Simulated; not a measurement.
## Geometry relaxation of SiH

System: SiH, multiplicity 2.
Method: r2SCAN/def2-SVP, UKS.

Figures and captions count atoms from 1; the log counts them from 0 in places.

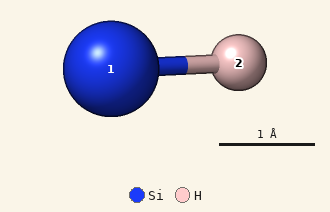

**Figure 1.** The structure as given in the input (ball-and-stick view, seen at a tilt; atoms are numbered from 1 in the order of the input). Bond lengths as drawn: H–Si 1.53 Å.

### Summary

| quantity | value |
| --- | --- |
| outcome | converged |
| total energy | −289.857302 hartree |
| basis functions | 23 |
| largest force | 0.000 eV/Å |
| ⟨S²⟩ | 0.757 |
| SCF solution under orbital rotations | stable |
| dipole moment | 0.34 D |
| hardware | 1 thread of Intel Xeon (Sapphire Rapids), 32 GiB of memory available, shared host |
| wall time | 2.6 s |
| peak memory | 0.12 GiB |

### The input
```yaml
crystal:
  periodic: [false, false, false]
  atoms:
    - {symbol: Si, position_ang: [-0.548300, 0.570970, -0.233910]}
    - {symbol: H, position_ang: [-0.727130, -0.923790, -0.502320]}
basis:
  gaussian:
    orbitals: def2-SVP
total_charge: 0
magnetization:
  spin_polarized: true
  initial_magnetization: 1
hamiltonian:
  xc: {name: r2SCAN}
relax: {}
```

Launched with:
```bash
dft run molecule.yaml --threads 1 --pin off --max-ram 3480MiB --events-out events.jsonl --progress --plain --runs-dir runs
```

### The program's output
```
The last accepted step is kept in runs//last_step.txt (removed where the run ends without a failure and the disk answers)
Functional definition: r2SCAN
  name "r2SCAN"
  parameter k0 = 0.174
  parameter k1 = 0.065
  parameter a1 = 4.9479
  exchange = r2scan_x(k0 = k0, k1 = k1, a1 = a1)
  correlation = r2scan_c
254 factors; their error is unknown
mean field evaluation 1: about -7887.1737 eV, gradient 5.3e0 eV
mean field evaluation 2: about -7887.3465 eV, gradient 3.1e0 eV
mean field evaluation 4: about -7887.4476 eV, gradient 1.3e-1 eV
mean field evaluation 8: about -7887.4183 eV, gradient 6.1e-3 eV
mean field evaluation 16: about -7887.4183 eV, gradient 2.0e-5 eV
mean field evaluation 32: about -7887.4183 eV, gradient 1.6e-5 eV
mean field -7887.41829639 eV, -289.8572761083 hartree, gradient 1.6e-5 eV, S^2 0.757163; 4 other end points of the search recorded, 0 dependent functions left out
the calculation of the forces begins
reference -7887.41830392 eV, -289.8572763847 hartree; 8, 7 occupied and 15, 16 virtual orbitals, 254 factors
relax step   1: F+E_penalty+E_count = -7887.41829639 eV  Δ(F+E_penalty+E_count) = +0.000e0 eV  max|allowed force component| = 1.402e-1 eV/Å  Δτ_max = 0.0000 Å  (70 SCF iters, accepted)
these checks for a lower state are left out or cut short: starts, cluster_reference, orbital_swaps, neighbouring_geometries, increment
254 factors; their error is unknown
mean field -7887.41893494 eV, -289.8572995743 hartree, gradient 1.6e-5 eV, S^2 0.757165; 0 other end points of the search recorded, 0 dependent functions left out
the calculation of the forces begins
reference -7887.41894246 eV, -289.8572998507 hartree; 8, 7 occupied and 15, 16 virtual orbitals, 254 factors
relax step   2: F+E_penalty+E_count = -7887.41893494 eV  Δ(F+E_penalty+E_count) = -6.385e-4 eV  max|allowed force component| = 3.698e-2 eV/Å  Δτ_max = 0.0035 Å  (44 SCF iters, accepted)
these checks for a lower state are left out or cut short: starts, cluster_reference, orbital_swaps, neighbouring_geometries, increment
254 factors; their error is unknown
mean field -7887.41898378 eV, -289.8573013691 hartree, gradient 1.7e-5 eV, S^2 0.757167; 0 other end points of the search recorded, 0 dependent functions left out
the calculation of the forces begins
reference -7887.41899130 eV, -289.8573016455 hartree; 8, 7 occupied and 15, 16 virtual orbitals, 254 factors
relax step   3: F+E_penalty+E_count = -7887.41898378 eV  Δ(F+E_penalty+E_count) = -4.884e-5 eV  max|allowed force component| = 2.167e-4 eV/Å  Δτ_max = 0.0013 Å  (38 SCF iters, accepted)
254 factors; their error is unknown
mean field evaluation 64: about -7887.4190 eV, gradient 1.1e-5 eV
```

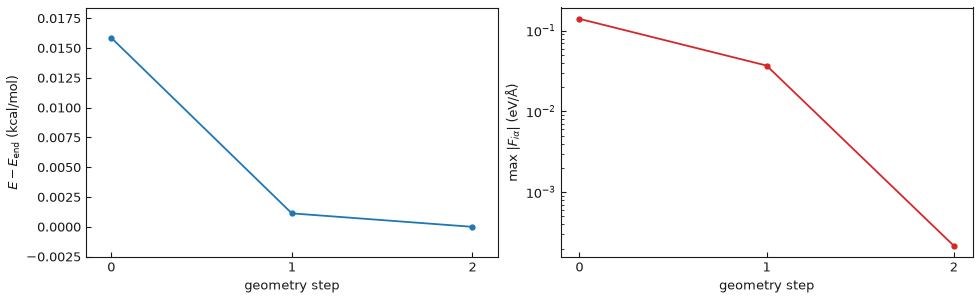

**Figure 2.** Progress of the relaxation, step by step (the first geometry is step 0 here and step 1 in the log). The largest moves after the best rigid fit, 0.005 Å, are those of Si1 and H2. By element the largest moves are H 0.005 Å, Si 0.005 Å. Among the contacts that change: Si1–H2 1.529 → 1.539 Å. The energy falls by 0.02 kcal/mol in 2 geometry steps. The largest force component goes from 0.14 to 0.00022 eV/Å. (Atoms are counted from 1 in the order of the input.)

```
mean field -7887.41898378 eV, -289.8573013691 hartree, gradient 1.7e-5 eV, S^2 0.757167; 4 other end points of the search recorded, 0 dependent functions left out
the calculation of the forces begins
reference -7887.41899130 eV, -289.8573016455 hartree; 8, 7 occupied and 15, 16 virtual orbitals, 254 factors
Total energy: -7887.41899130 eV, -289.8573016455 hartree
Atom 0 at    -0.547736     0.575681    -0.233064 Å, force     0.000026     0.000217     0.000039 eV/Å
Atom 1 at    -0.727694    -0.928501    -0.503166 Å, force    -0.000026    -0.000217    -0.000039 eV/Å
Dipole moment:    -0.008249    -0.068947    -0.012381 e Å
```

### Trajectory as extended XYZ (Å, eV, eV/Å), 3 frames, from step=1 to step=3
```
2
Properties=species:S:1:pos:R:3:forces:R:3 step=1 energy=-7887.41830
Si   -0.5483    0.5710   -0.2339    0.0168   0.1402   0.0252
H    -0.7271   -0.9238   -0.5023   -0.0168  -0.1402  -0.0252
2
Properties=species:S:1:pos:R:3:forces:R:3 step=2 energy=-7887.41893
Si   -0.5479    0.5744   -0.2333    0.0044   0.0370   0.0066
H    -0.7275   -0.9272   -0.5029   -0.0044  -0.0370  -0.0066
2
Properties=species:S:1:pos:R:3:forces:R:3 step=3 energy=-7887.41898
Si   -0.5477    0.5757   -0.2331    0.0000   0.0002   0.0000
H    -0.7277   -0.9285   -0.5032    0.0000  -0.0002   0.0000
```

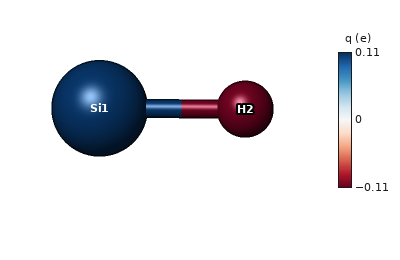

**Figure 3.** Mulliken charges, as the colour of each atom (ball-and-stick view, seen at a tilt; atoms are numbered from 1 in the order of the input). By element: Si +0.11 and H −0.11 e.
